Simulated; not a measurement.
# NaSi2Pd3: a trial structure relaxed

Where does NaSi2Pd3 go from the start given, ZrCo3B2 type (P6/mmm, No. 191)?

Program: an electronic-structure code. Level of theory: DFT PBE, scalar-relativistic, plane waves, PAW. These are calculated values, not measurements.

## (1) Starting point

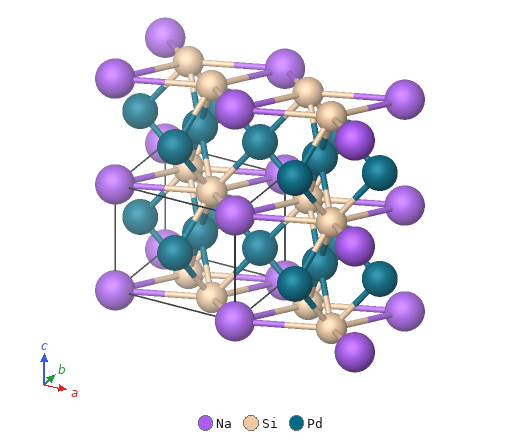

The starting structure, seen slightly off an axis (sodium purple, silicon light orange, palladium blue). 2×1×2 cells are drawn. Atoms on the faces are drawn again on the opposite ones.

Structure file:

```xyz
6
Lattice="5.6477 0.0000 0.0000 -2.8239 4.8911 0.0000 0.0000 0.0000 3.5341" Properties=species:S:1:pos:R:3 pbc="T T T"
Na    0.0000    0.0000    0.0000
Si    0.0000    3.2607    0.0000
Si    2.8239    1.6304    0.0000
Pd    2.8239    0.0000    1.7670
Pd    1.4119    2.4455    1.7670
Pd   -1.4119    2.4455    1.7670
```

## (2) Probe: one point at the start

Input file input.yaml:

```yaml
crystal:
  lattice:
    - [5.6477477348, 0.0, 0.0]
    - [-2.8238738674, 4.8910930125, 0.0]
    - [0.0, 0.0, 3.5340527887]
  atoms:
    - { symbol: Na, position: [0.0, 0.0, 0.0] }
    - { symbol: Si, position: [0.3333333333, 0.6666666667, 0.0] }
    - { symbol: Si, position: [0.6666666667, 0.3333333333, 0.0] }
    - { symbol: Pd, position: [0.5, 0.0, 0.5] }
    - { symbol: Pd, position: [0.5, 0.5, 0.5] }
    - { symbol: Pd, position: [0.0, 0.5, 0.5] }
basis:
  ecutwfc: 420
kpoints:
  mp_grid: { grid: [6, 6, 6] }
hamiltonian:
  xc: pbe
scf:
  occupations: { method: gaussian, width: 0.1 }
  lower_state_search: "off"
output:
  forces: true
  stress: true
  eigenvalues: true
```

Started as:

```bash
$ dft run input.yaml --threads 1 --pin off --max-ram 2560MiB --backend cpu --events-out ev --progress --plain --runs-dir out
```

What it wrote, cut to the lines that bear on the results:

```text
Warning: RAYON_NUM_THREADS=1 ignored (pool sized by the plan → 1); use --threads N
[...]
Pseudopotentials: kind: paw
Pseudopotential: Na, paw, valence charge 9, recommended cutoff 420 eV (normal), Na.paw
Pseudopotential: Si, paw, valence charge 4, recommended cutoff 420 eV (normal), Si.paw
Pseudopotential: Pd, paw, valence charge 18, recommended cutoff 420 eV (normal), Pd.paw
Functional definition: PBE
[...]
Crystal: 6 atoms, lattice volume = 97.623 Å³
Basis set: ecut = 420 eV, 1895 PW (Γ), exchange–correlation on 80×80×48 points (8 copies of the dense FFT grid, shifted against one another)
Bands: 43, of which v1, the nominal top of the filled ones, is band 36 counted from 1 (35 counted from 0)
Symmetry: 24 space group operations
Space group: P6/mmm (ITA 191), of the structure as read, at distance tolerance 4.6e-5 Å
k-points: 28 of 216
[...]
SCF iter   1: F=—  HF=-23679.617363 eV  |F-HF|=—  |Δ(HF+E_count)|=         —  Δρ=4.16e-3  dr2=1.49e-2  ethr=1.77e-3  ⟨swp⟩=6.0  Hψ=4692  notcnv=0  defer=4
[...]
SCF iter   6: F=-23679.616227 eV  HF=-23679.616227 eV  |F-HF|=1.35e-10  |Δ(HF+E_count)|=   9.09e-9  Δρ=2.84e-6  dr2=3.74e-9  ethr=1.27e-10  ⟨swp⟩=5.2  Hψ=4693  notcnv=0
[...]
SCF converged after 6 iterations
Free energy (F): -23679.616227 eV
[...]
E sigma→0 (E₀):  -23679.612672 eV
Entropy (-TS):   -0.007110 eV (-1.185 meV/atom)
Fermi energy:    13.177064 eV
[...]
--- Forces (eV/Å), atoms counted from 1 ---
  atom   1  Na     0.00000000    -0.00000000     0.00000000
  atom   2  Si     0.00000000     0.00000000     0.00000000
  atom   3  Si     0.00000000    -0.00000000     0.00000000
  atom   4  Pd    -0.00000000     0.00000000     0.00000000
  atom   5  Pd     0.00000000    -0.00000000     0.00000000
  atom   6  Pd     0.00000000     0.00000000     0.00000000
[...]
--- Stress (GPa, compression-positive) ---
        7.191372       0.000000       0.000000
        0.000000       7.191372       0.000000
        0.000000       0.000000      12.314328
  P = ⅓ Tr σ = 8.8990 GPa (88.990 kbar)
--- Band table (eV; the first three rows and the last of 28) ---
[...]
```

Wall time 6.4 s (1 thread of Arm Neoverse V1, shared host); peak memory 0.38 GiB.

The probe gives pressure 8.9 GPa, largest force 0.00 eV/Å, gap on this mesh none (metal). With stress or forces this large, a rough relaxation on a coarse mesh goes ahead of the careful one.

## (3) Coarse relaxation

Changes to input.yaml since step 2:

```diff
@@ -25 +25,6 @@
   eigenvalues: true
+relax:
+  adjacent_minimum: "off"
+  f_tol: 0.04
+  max_steps: 70
+  cell: { stress_tol: 0.4 }
```

Started as:

```bash
$ dft run input.yaml --threads 1 --pin off --max-ram 2560MiB --backend cpu --events-out ev --progress --plain --runs-dir out
```

What it wrote:

```text
Warning: RAYON_NUM_THREADS=1 ignored (pool sized by the plan → 1); use --threads N
Engine: dft, aarch64-unknown-linux-gnu
Pseudopotentials: kind: paw
Pseudopotential: Na, paw, valence charge 9, recommended cutoff 420 eV (normal), Na.paw
Pseudopotential: Si, paw, valence charge 4, recommended cutoff 420 eV (normal), Si.paw
Pseudopotential: Pd, paw, valence charge 18, recommended cutoff 420 eV (normal), Pd.paw
Functional definition: PBE
  parameter kappa = 0.804
  parameter beta = 0.06672455060314922
  exchange = pbe_x(kappa = kappa, mu = beta*pi^2/3)
  correlation = pbe_c(beta = beta)
Crystal: 6 atoms, lattice volume = 97.623 Å³
Basis set: ecut = 420 eV, 1895 PW (Γ), exchange–correlation on 80×80×48 points (8 copies of the dense FFT grid, shifted against one another)
Bands: 43, of which v1, the nominal top of the filled ones, is band 36 counted from 1 (35 counted from 0)
Symmetry: 24 space group operations
Space group: P6/mmm (ITA 191), of the structure as read, at distance tolerance 4.6e-5 Å
k-points: 28 of 216
Non-local potential: Na, projectors of the file, l = 0: 3, l = 1: 2, l = 2: 1
Non-local potential: Si, projectors of the file, l = 0: 2, l = 1: 2, l = 2: 2
Non-local potential: Pd, projectors of the file, l = 0: 2, l = 1: 2, l = 2: 2, l = 3: 1
PAW form: soft (Blöchl's): semilocal exchange-correlation on the pseudo side does not see the compensation charge
PAW one-centre angular grid: Na, 110 points (default); XC on 64 Gauss nodes
PAW one-centre angular grid: Si, 110 points (default); XC on 64 Gauss nodes
PAW one-centre angular grid: Pd, 590 points (default); XC on 64 Gauss nodes
Initial density: superposition of atomic densities (neutral atoms: chi_scale 0, normalization atom), corrected by the library's trained network
Initial wavefunctions: pseudopotential atomic-orbital guess
Functional: x = pbe(κ = 0.804, μ = 0.2195149727645171), c = pbe(β = 0.06672455060314922)
SCF iter   1: F=—  HF=-23679.617363 eV  |F-HF|=—  |Δ(HF+E_count)|=         —  Δρ=4.16e-3  dr2=1.49e-2  ethr=1.77e-3  ⟨swp⟩=6.0  Hψ=4691  notcnv=0  defer=4
preconditioner: auto → LDOS  [insulator: Δε(μ)=0.142 eV  Ē_g=10.701 eV  σ=0.100 eV  W_gap=0.59  n_scr=32 (ndim 8)  ℏωp=25.2 eV  f_vac=0.020  D(μ)=1.42/eV (n_scr^D=6)  ε∞_Penn≈6.6  β→1.0]
SCF iter   2: F=—  HF=-23679.621367 eV  |F-HF|=—  |Δ(HF+E_count)|=   4.00e-3  Δρ=4.82e-3  dr2=2.35e-2  ethr=2.10e-5  ⟨swp⟩=2.0  Hψ=2330  notcnv=0  defer=7
SCF iter   3: F=—  HF=-23679.616283 eV  |F-HF|=—  |Δ(HF+E_count)|=   5.08e-3  Δρ=7.27e-4  dr2=4.38e-4  ethr=2.10e-5  ⟨swp⟩=2.4  Hψ=1988  notcnv=0  defer=7
SCF iter   4: F=—  HF=-23679.616187 eV  |F-HF|=—  |Δ(HF+E_count)|=   9.69e-5  Δρ=5.59e-5  dr2=1.44e-6  ethr=6.17e-7  ⟨swp⟩=2.0  Hψ=1630  notcnv=0  defer=7
SCF iter   5: F=—  HF=-23679.616227 eV  |F-HF|=—  |Δ(HF+E_count)|=   4.04e-5  Δρ=1.44e-5  dr2=9.05e-8  ethr=2.03e-9  ⟨swp⟩=2.0  Hψ=2097  notcnv=0  defer=7
SCF iter   6: F=-23679.616227 eV  HF=-23679.616227 eV  |F-HF|=1.46e-10  |Δ(HF+E_count)|=   8.84e-9  Δρ=2.84e-6  dr2=3.73e-9  ethr=1.27e-10  ⟨swp⟩=6.3  Hψ=5071  notcnv=0
SCF 1 converged in 6 iterations: F = -23679.616227 eV  dr2 = 3.73e-9
relax step   1: F+E_penalty+E_count = -23679.61622696 eV  Δ(F+E_penalty+E_count) = +0.000e0 eV  max|allowed force component| = 1.634e-16 eV/Å  Δτ_max = 0.0000 Å  P = +8.899 GPa  Ω = 97.623 Å³  (6 SCF iters, dr2 threshold 1.00e-7 eV, accepted)
Crystal: 6 atoms, lattice volume = 103.513 Å³
Basis set: ecut = 420 eV, 2053 PW (Γ), exchange–correlation on 80×80×48 points (8 copies of the dense FFT grid, shifted against one another)
Initial density: handed on by an earlier stage of this run
Initial wavefunctions: those handed on with the density
iter 1 solved again at ethr=2.72e-4 eV; its pass at ethr=3.10e-3 eV (dr2=1.93e-1 eV) is discarded
SCF iter   1: F=—  HF=-23679.833266 eV  |F-HF|=—  |Δ(HF+E_count)|=         —  Δρ=1.06e-2  dr2=1.98e-1  ethr=2.72e-4  ⟨swp⟩=1.1  Hψ=5464  notcnv=0
preconditioner: auto → LDOS  [metal: Δε(μ)=0.064 eV  Ē_g=10.340 eV  σ=0.100 eV  W_gap=0.34  n_scr=32 (ndim 8)  ℏωp=24.5 eV  f_vac=0.023  D(μ)=1.69/eV (n_scr^D=6)  β→1.0]
SCF iter   2: F=—  HF=-23679.825574 eV  |F-HF|=—  |Δ(HF+E_count)|=   7.69e-3  Δρ=1.26e-2  dr2=1.81e-1  ethr=2.72e-4  ⟨swp⟩=2.0  Hψ=1948  notcnv=0
SCF iter   3: F=—  HF=-23679.788523 eV  |F-HF|=—  |Δ(HF+E_count)|=   3.71e-2  Δρ=6.44e-4  dr2=3.02e-4  ethr=2.55e-4  ⟨swp⟩=2.0  Hψ=1934  notcnv=0  defer=44
SCF iter   4: F=—  HF=-23679.788685 eV  |F-HF|=—  |Δ(HF+E_count)|=   1.61e-4  Δρ=1.42e-4  dr2=6.79e-6  ethr=4.25e-7  ⟨swp⟩=2.8  Hψ=2104  notcnv=0  defer=44
SCF iter   5: F=-23679.788690 eV  HF=-23679.788690 eV  |F-HF|=6.56e-8  |Δ(HF+E_count)|=   5.62e-6  Δρ=2.67e-5  dr2=4.19e-7  ethr=8.45e-10  ⟨swp⟩=9.2  Hψ=5044  notcnv=0
SCF 2 converged in 5 iterations: F = -23679.788690 eV  dr2 = 4.19e-7
relax step   2: F+E_penalty+E_count = -23679.78869030 eV  Δ(F+E_penalty+E_count) = -1.725e-1 eV  max|allowed force component| = 2.899e-16 eV/Å  Δτ_max = 0.0000 Å  P = +0.915 GPa  Ω = 103.513 Å³  energy of the carried Pulay correction = -1.854e-3 eV  (5 SCF iters, dr2 threshold 6.00e-7 eV, accepted)
Crystal: 6 atoms, lattice volume = 103.925 Å³
Basis set: ecut = 420 eV, 2089 PW (Γ), exchange–correlation on 80×80×48 points (8 copies of the dense FFT grid, shifted against one another)
iter 1 solved again at ethr=2.07e-6 eV; its pass at ethr=3.10e-3 eV (dr2=1.47e-3 eV) is discarded
SCF iter   1: F=—  HF=-23679.797387 eV  |F-HF|=—  |Δ(HF+E_count)|=         —  Δρ=1.29e-3  dr2=1.73e-3  ethr=2.07e-6  ⟨swp⟩=2.1  Hψ=6035  notcnv=0
preconditioner: auto → LDOS  [insulator: Δε(μ)=0.154 eV  Ē_g=10.257 eV  σ=0.100 eV  W_gap=0.70  n_scr=32 (ndim 8)  ℏωp=24.4 eV  f_vac=0.025  D(μ)=1.71/eV (n_scr^D=6)  ε∞_Penn≈6.7  β→1.0]
SCF iter   2: F=—  HF=-23679.797151 eV  |F-HF|=—  |Δ(HF+E_count)|=   2.36e-4  Δρ=9.02e-4  dr2=8.60e-4  ethr=2.07e-6  ⟨swp⟩=2.0  Hψ=1744  notcnv=0
SCF iter   3: F=—  HF=-23679.796982 eV  |F-HF|=—  |Δ(HF+E_count)|=   1.69e-4  Δρ=2.91e-4  dr2=8.40e-5  ethr=1.21e-6  ⟨swp⟩=2.0  Hψ=1695  notcnv=0
SCF iter   4: F=—  HF=-23679.797022 eV  |F-HF|=—  |Δ(HF+E_count)|=   3.97e-5  Δρ=3.45e-5  dr2=1.09e-6  ethr=1.18e-7  ⟨swp⟩=2.1  Hψ=1653  notcnv=0
SCF iter   5: F=-23679.797022 eV  HF=-23679.797022 eV  |F-HF|=2.90e-9  |Δ(HF+E_count)|=   1.27e-7  Δρ=2.80e-6  dr2=4.89e-9  ethr=8.45e-10  ⟨swp⟩=5.0  Hψ=4528  notcnv=0
SCF 3 converged in 5 iterations: F = -23679.797022 eV  dr2 = 4.89e-9
relax step   3: F+E_penalty+E_count = -23679.79702168 eV  Δ(F+E_penalty+E_count) = -8.331e-3 eV  max|allowed force component| = 1.480e-16 eV/Å  Δτ_max = 0.0000 Å  P = +0.096 GPa  Ω = 103.925 Å³  energy of the carried Pulay correction = -2.025e-3 eV  (5 SCF iters, dr2 threshold 6.00e-7 eV, accepted)
Crystal: 6 atoms, lattice volume = 103.641 Å³
Basis set: ecut = 420 eV, 2029 PW (Γ), exchange–correlation on 80×80×48 points (8 copies of the dense FFT grid, shifted against one another)
iter 1 solved again at ethr=4.07e-6 eV; its pass at ethr=3.10e-3 eV (dr2=2.89e-3 eV) is discarded
SCF iter   1: F=—  HF=-23679.803279 eV  |F-HF|=—  |Δ(HF+E_count)|=         —  Δρ=2.20e-3  dr2=2.41e-3  ethr=4.07e-6  ⟨swp⟩=2.0  Hψ=6174  notcnv=0
preconditioner: auto → LDOS  [insulator: Δε(μ)=0.174 eV  Ē_g=10.252 eV  σ=0.100 eV  W_gap=0.51  n_scr=32 (ndim 8)  ℏωp=24.5 eV  f_vac=0.025  D(μ)=2.44/eV (n_scr^D=8)  ε∞_Penn≈6.7  β→1.0]
SCF iter   2: F=—  HF=-23679.802803 eV  |F-HF|=—  |Δ(HF+E_count)|=   4.77e-4  Δρ=5.83e-4  dr2=1.84e-4  ethr=3.39e-6  ⟨swp⟩=3.0  Hψ=2326  notcnv=0
SCF iter   3: F=—  HF=-23679.802800 eV  |F-HF|=—  |Δ(HF+E_count)|=   2.24e-6  Δρ=1.91e-4  dr2=3.42e-5  ethr=2.59e-7  ⟨swp⟩=2.0  Hψ=2148  notcnv=0
SCF iter   4: F=—  HF=-23679.802793 eV  |F-HF|=—  |Δ(HF+E_count)|=   7.59e-6  Δρ=3.90e-5  dr2=8.08e-7  ethr=4.82e-8  ⟨swp⟩=2.0  Hψ=1715  notcnv=0
SCF iter   5: F=-23679.802793 eV  HF=-23679.802793 eV  |F-HF|=7.56e-9  |Δ(HF+E_count)|=   2.41e-7  Δρ=6.61e-6  dr2=1.86e-8  ethr=8.45e-10  ⟨swp⟩=5.2  Hψ=4478  notcnv=0
SCF 4 converged in 5 iterations: F = -23679.802793 eV  dr2 = 1.86e-8
relax step   4: F+E_penalty+E_count = -23679.80279257 eV  Δ(F+E_penalty+E_count) = -5.771e-3 eV  max|allowed force component| = 1.079e-16 eV/Å  Δτ_max = 0.0000 Å  P = -0.231 GPa  Ω = 103.641 Å³  energy of the carried Pulay correction = -2.025e-3 eV  (5 SCF iters, dr2 threshold 6.00e-7 eV, accepted)
Basis set: ecut = 420 eV, 2029 PW (Γ), exchange–correlation on 80×80×50 points (8 copies of the dense FFT grid, shifted against one another)
Initial wavefunctions: pseudopotential atomic-orbital guess (no wavefunctions were taken with the density)
iter 1 solved again at ethr=8.53e-8 eV; its pass at ethr=3.10e-3 eV (dr2=6.06e-5 eV) is discarded
SCF iter   1: F=—  HF=-23679.802682 eV  |F-HF|=—  |Δ(HF+E_count)|=         —  Δρ=4.03e-4  dr2=5.19e-6  ethr=8.53e-8  ⟨swp⟩=3.1  Hψ=7681  notcnv=0
preconditioner: auto → LDOS  [insulator: Δε(μ)=0.182 eV  Ē_g=10.251 eV  σ=0.100 eV  W_gap=0.53  n_scr=32 (ndim 8)  ℏωp=24.5 eV  f_vac=0.023  D(μ)=2.44/eV (n_scr^D=8)  ε∞_Penn≈6.7  β→1.0]
SCF iter   2: F=—  HF=-23679.804501 eV  |F-HF|=—  |Δ(HF+E_count)|=   1.82e-3  Δρ=3.39e-5  dr2=6.88e-7  ethr=7.30e-9  ⟨swp⟩=2.9  Hψ=2150  notcnv=0
SCF iter   3: F=—  HF=-23679.804501 eV  |F-HF|=—  |Δ(HF+E_count)|=   1.26e-8  Δρ=1.81e-5  dr2=2.92e-7  ethr=9.69e-10  ⟨swp⟩=2.0  Hψ=2198  notcnv=0
SCF iter   4: F=—  HF=-23679.804501 eV  |F-HF|=—  |Δ(HF+E_count)|=   5.73e-8  Δρ=2.98e-6  dr2=6.02e-9  ethr=4.12e-10  ⟨swp⟩=2.0  Hψ=1751  notcnv=0
SCF iter   5: F=-23679.804501 eV  HF=-23679.804501 eV  |F-HF|=2.91e-10  |Δ(HF+E_count)|=   3.59e-9  Δρ=8.95e-7  dr2=7.42e-10  ethr=5.41e-12  ⟨swp⟩=4.9  Hψ=4310  notcnv=0
SCF 5 converged in 5 iterations: F = -23679.804501 eV  dr2 = 7.42e-10
relax step   5: F+E_penalty+E_count = -23679.80450079 eV  Δ(F+E_penalty+E_count) = -1.708e-3 eV  max|allowed force component| = 1.480e-16 eV/Å  Δτ_max = 0.0000 Å  P = -0.239 GPa  Ω = 103.641 Å³  stress off target by 3.08e-1 GPa  SCF on the basis re-selected at this cell (its energy is not comparable with the rows above)  (5 SCF iters)
basis re-selected at this cell: Δ(F+E_penalty+E_count) = -1.708e-3 eV, ΔP = -0.008 GPa vs the last step (what re-selecting the basis moved, of the pressure what is left beyond the Pulay correction that the steps carried, after the strain that the cell walked since its last selection, with what the two solves' SCF thresholds leave and, on support functions, any second-order correction that the steps lacked; it is no measure of the basis error at this ecutwfc). The dense FFT grid was sized anew with the basis: this SCF ran on 40×40×25 points, the steps before it on 40×40×24, so part of this shift can come from that change (see relax.cell in the input reference). This SCF's stress stands 3.08e-1 GPa from its target on what of the cell is left free (relax.cell.stress_tol is 4.00e-1 GPa) and its largest allowed force component is 1.48e-16 eV/Å (relax.f_tol is 4.00e-2 eV/Å): within both
SCF converged after 5 iterations
Free energy (F): -23679.804501 eV
Harris-Foulkes:  -23679.804501 eV  (|F-HF|=2.91e-10)
Internal energy: -23679.792280 eV  (E = F + TS)
E sigma→0 (E₀):  -23679.798390 eV
Entropy (-TS):   -0.012221 eV (-2.037 meV/atom)
Fermi energy:    12.101730 eV
--- Per-component energies (eV) ---
  E_band       = -961.204137
  E_kinetic    = 1746.911128
  E_local      = -9221.954821  (includes V_loc(G=0)·N_el)
  E_nonlocal   = 813.732879
  E_hartree    = 3757.794325
  E_xc         = -658.226364
  E_vxc        = -782.338793  (∫ρ·V_xc dr)
  E_paw        = -12538.909345  (= ΣΔE_a)
  E_vpaw       = -1033.146659  (= ΣTr[D̂ρ^β])
  E_aug_tail   = 0.000568  (compensation charges beyond the density's cutoff)
  E_ewald      = -7579.140650
  E_smearing   = -0.012221  (= −TS)
  E_closure    = 0.000000  (closes the sum)
  Σ components = -23679.804501   (vs F -23679.804501, Δ=0.00e0)
--- Forces (eV/Å), atoms counted from 1 ---
  atom   1  Na     0.00000000    -0.00000000     0.00000000
  atom   2  Si     0.00000000     0.00000000     0.00000000
  atom   3  Si     0.00000000    -0.00000000     0.00000000
  atom   4  Pd     0.00000000     0.00000000     0.00000000
  atom   5  Pd     0.00000000     0.00000000     0.00000000
  atom   6  Pd    -0.00000000     0.00000000     0.00000000
  max |Σ_I F_I| component: 5.55e-17 eV/Å
--- Stress (GPa, compression-positive) ---
       -0.308141      -0.000000       0.000000
       -0.000000      -0.308141       0.000000
        0.000000       0.000000      -0.099748
  P = ⅓ Tr σ = -0.2387 GPa (-2.387 kbar)
--- Band table (eV; the first three rows and the last of 28) ---
  k-point 0: bands = ["-72.8007", "-72.7832", "-72.7832", "-39.8069", "-38.7757", "-38.6667", "-38.6437", "-38.6437", "-38.6019", "-38.6019", "-38.3018", "-38.3018", "-38.2395", "-11.7264", "-11.7264", "-11.7243", "1.4179", "5.1793", "6.0418", "6.4307", "6.4307", "6.5641", "7.7797", "7.7797", "8.0877", "8.3587", "8.3587", "9.5259", "9.5259", "9.8713", "9.9350", "9.9350", "10.9090", "10.9090", "11.0619", "11.7564", "13.0274", "13.0274", "15.6768", "18.1555", "18.4406", "18.4406", "18.8746"]
  k-point 1: bands = ["-72.8007", "-72.7831", "-72.7831", "-39.8067", "-38.7753", "-38.6688", "-38.6454", "-38.6454", "-38.6019", "-38.6019", "-38.3017", "-38.3017", "-38.2394", "-11.7298", "-11.7259", "-11.7259", "1.7457", "4.4003", "6.4208", "6.7770", "6.7770", "7.1314", "7.8501", "7.8501", "7.9591", "7.9591", "8.1589", "9.4214", "9.4214", "9.8149", "9.9423", "9.9423", "10.7285", "11.0637", "11.6898", "11.6898", "12.6803", "12.6803", "16.0962", "16.4001", "18.3597", "18.3597", "18.5790"]
  k-point 2: bands = ["-72.8005", "-72.7831", "-72.7831", "-39.8063", "-38.7745", "-38.6732", "-38.6490", "-38.6490", "-38.6017", "-38.6017", "-38.3014", "-38.3014", "-38.2392", "-11.7408", "-11.7248", "-11.7248", "2.6645", "3.7076", "5.7194", "7.4264", "7.4264", "7.5054", "7.5054", "8.2821", "8.2821", "8.3080", "8.6484", "9.2447", "9.2447", "9.4566", "9.7053", "9.9569", "9.9569", "11.0674", "11.5108", "11.5108", "13.3044", "13.3044", "14.3917", "16.4522", "16.8986", "16.8986", "17.5348"]
  k-point 27: bands = ["-72.7917", "-72.7917", "-72.7830", "-39.8061", "-38.6854", "-38.6854", "-38.6631", "-38.6631", "-38.6507", "-38.5926", "-38.3107", "-38.2733", "-38.2733", "-11.7460", "-11.7244", "-11.7244", "3.6235", "3.6235", "6.3327", "6.3327", "7.2568", "7.9403", "7.9403", "8.1228", "8.1771", "8.8176", "8.8176", "9.3556", "9.3556", "9.3894", "9.6213", "9.6213", "9.9090", "10.0166", "10.0166", "10.8840", "11.7392", "15.2536", "15.2536", "16.9430", "17.0268", "17.0936", "17.0936"]
--- Relaxed structure (4 steps of the walk, 4 accepted, 1 SCFs on fresh bases) ---
  F+E_penalty+E_count = -23679.80450079 eV   max|allowed force component| = 1.480e-16 eV/Å   (the final SCF, on the basis selected at the relaxed cell)
  cell:  # Å, volume = 103.6409 Å³
    - [5.696303557904491, 0.0, 0.0]
    - [-2.8481517789522455, 4.933143588812971, 0.0]
    - [0.0, 0.0, 3.6881971574697476]
  atoms:
    - { symbol: Na, position: [1.022305933401001e-34, 2.4610168160070022e-36, 0.0] }
    - { symbol: Si, position: [0.33333333333333337, 0.6666666666666669, 0.0] }
    - { symbol: Si, position: [0.6666666666666667, 0.33333333333333337, 0.0] }
    - { symbol: Pd, position: [0.5, -5.332203101348463e-35, 0.5] }
    - { symbol: Pd, position: [0.5, 0.5, 0.5] }
    - { symbol: Pd, position: [0.0, 0.5, 0.5] }
```

Run time: 37 s. Hardware: 1 thread of Arm Neoverse V1, shared host; peak memory 0.41 GiB.

Step by step:

```
step  E - E(step 1) (eV/cell)  largest force component (eV/Å)  pressure (GPa)  volume (Å³)
   1                   0.0000                          0.0000            8.90        97.62
   2                  -0.1725                          0.0000            0.91       103.51
   3                  -0.1808                          0.0000            0.10       103.93
   4                  -0.1866                          0.0000           -0.23       103.64
   5                  -0.1883                          0.0000           -0.24       103.64
```

Step 1 is the start. Step 5 repeats the geometry before it on a plane-wave basis chosen anew for that cell, so its energy need not be comparable with the rows above.

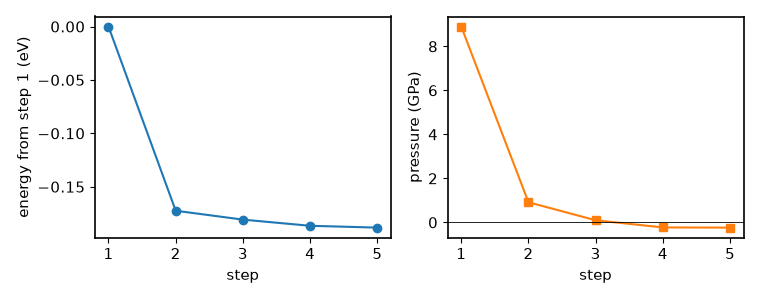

Energy and pressure along the relaxation.

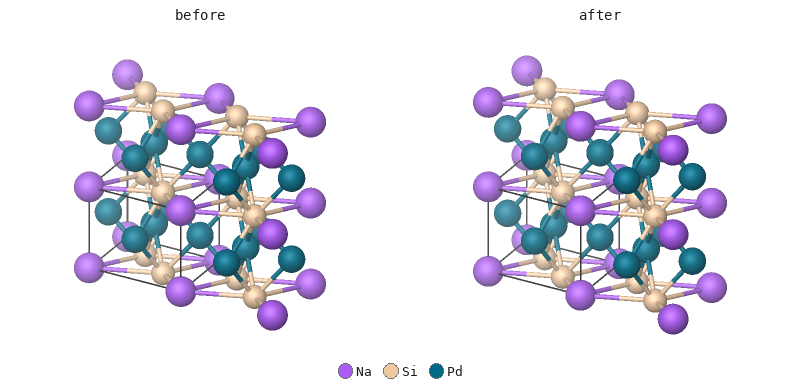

Before and after, at one scale.

|  | before | after | change |
| --- | --- | --- | --- |
| a (Å) | 5.648 | 5.696 | +0.9 % |
| b (Å) | 5.648 | 5.696 | +0.9 % |
| c (Å) | 3.534 | 3.688 | +4.4 % |
| volume (Å³/atom) | 16.27 | 17.27 | +6.2 % |
| shortest distance (Å) | 2.404 | 2.471 | +2.8 % |
| space group (0.01 Å) | P6/mmm | P6/mmm | same |

Forces and stress were held to the start's 24 operations: a distortion of lower symmetry was not tested.

(Part 1 of 2 ends here.)
